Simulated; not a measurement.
C3H8Si···H2

Input file:

```
crystal:
  periodic: [false, false, false]
  atoms:
    - { symbol: Si, position_ang: [0.09995, 0.435042, -0.117605] }
    - { symbol: H, position_ang: [0.434512, -2.275237, -0.092333] }
    - { symbol: C, position_ang: [1.38695, 0.404949, -1.252991] }
    - { symbol: H, position_ang: [0.736265, -1.752483, -0.472441] }
    - { symbol: C, position_ang: [0.369457, 0.246928, 1.730455] }
    - { symbol: C, position_ang: [-1.704262, 0.374979, -0.638403] }
    - { symbol: H, position_ang: [1.215371, 0.506206, -2.336842] }
    - { symbol: H, position_ang: [2.443273, 0.399821, -0.938506] }
    - { symbol: H, position_ang: [-0.102703, -0.694157, 2.090634] }
    - { symbol: H, position_ang: [-0.080162, 1.087826, 2.30019] }
    - { symbol: H, position_ang: [1.45358, 0.204544, 1.960381] }
    - { symbol: H, position_ang: [-2.139484, -0.617099, -0.393721] }
    - { symbol: H, position_ang: [-1.804166, 0.538839, -1.72883] }
    - { symbol: H, position_ang: [-2.308782, 1.139641, -0.110288] }
basis:
  gaussian: { orbitals: def2-SVP }
hamiltonian:
  xc: pbe
  dispersion: d4
relax:
  f_tol: 0.03
  max_steps: 50
output:
  orbitals: {}
```

Launched as:

```sh
dft run input.yaml --threads 2 --pin off --max-ram 3072MiB --backend cpu --events-out ev --progress --plain --runs-dir out
```

The fields are those of the run's last geometry, not of the input's.

Method: RKS PBE-D4/def2-SVP.

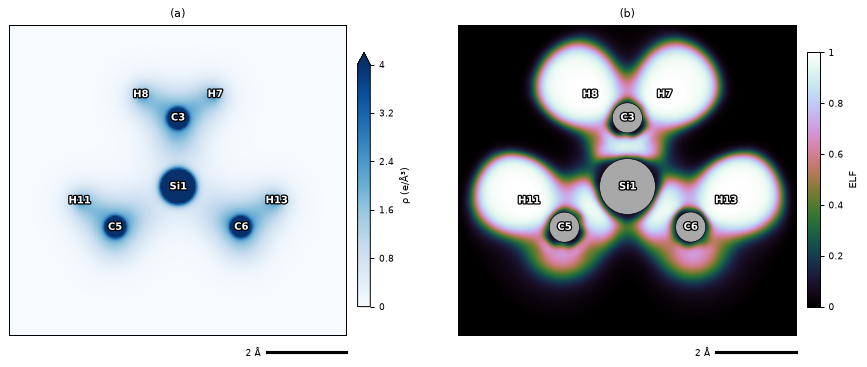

Figure 1. (a) total electron density; (b) ELF on the plane of atoms C3, Si1 and C5. Grey discs cover the atomic cores in the ELF map.

Interpret the plot.

Answer. Atoms in the plane: Si, C and H. C–Si (1.72 Å): the density is about 1.1 e/Å³ at the midpoint; the ELF peaks at about 0.90 between the atoms, as expected for a covalent bond. C–Si (1.88 Å): ρ is about 0.93 e/Å³ halfway; the ELF peaks at about 0.95 between the atoms (a shared electron pair). C–H (1.10 Å): ρ is about 1.9 e/Å³ halfway; the ELF climbs to about 1 towards the hydrogen, as it does in any bond to H (a covalent bond by its length).

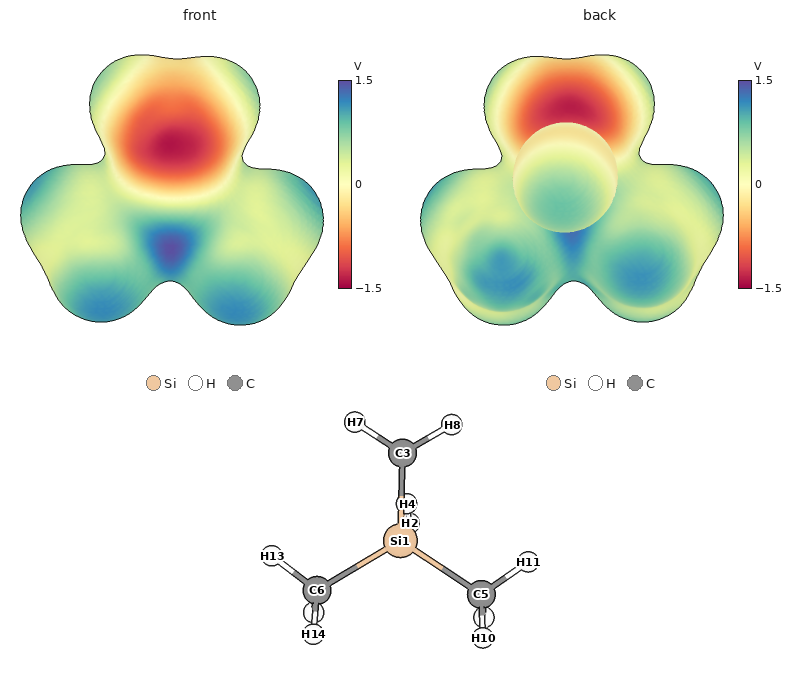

Figure 2. The electrostatic potential painted on the density surface at 0.004 e/bohr³, seen from the front and from behind; the colour scale runs from red (negative) to blue (positive). The bare structure is drawn below in the same view.

Where is the surface potential most negative and most positive?

Answer. The most negative region (about −1.3 V) lies over the π face of C3, the most positive (about +1.4 V) over Si1.

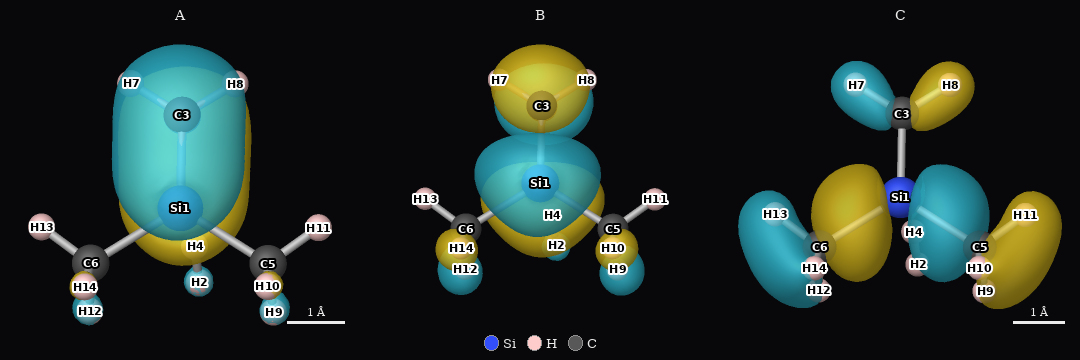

Figure 3. Three frontier orbitals at ±0.1 Å⁻³ᐟ² (yellow and cyan are the two phases), in no order.

Order the three orbitals by energy and name them.

Answer. C is the HOMO−1 (−7.58 eV). Its weight (Hirshfeld) is mainly on C5 (about 25 %), C6 (about 25 %) and Si1 (about 20 %). A is the HOMO (−4.84 eV). It lies mainly on C3 (about 50 %) and Si1 (about 35 %); π-bonding across C3–Si1. B is the LUMO (−0.93 eV). Its weight (Hirshfeld) is mainly on Si1 (about 45 %) and C3 (about 30 %); π-antibonding (π*) across Si1–C3.

What is the HOMO–LUMO gap?

Answer. 3.91 eV between the orbital energies.

Timing: the PBE-D4/def2-SVP relaxation behind this (14 atoms in its input) took 14 s (wall time) on 2 threads of Intel Xeon Platinum 8488C (Sapphire Rapids), with a peak memory of 0.17 GiB. The host was shared, so the time is rough. The program was a development build.
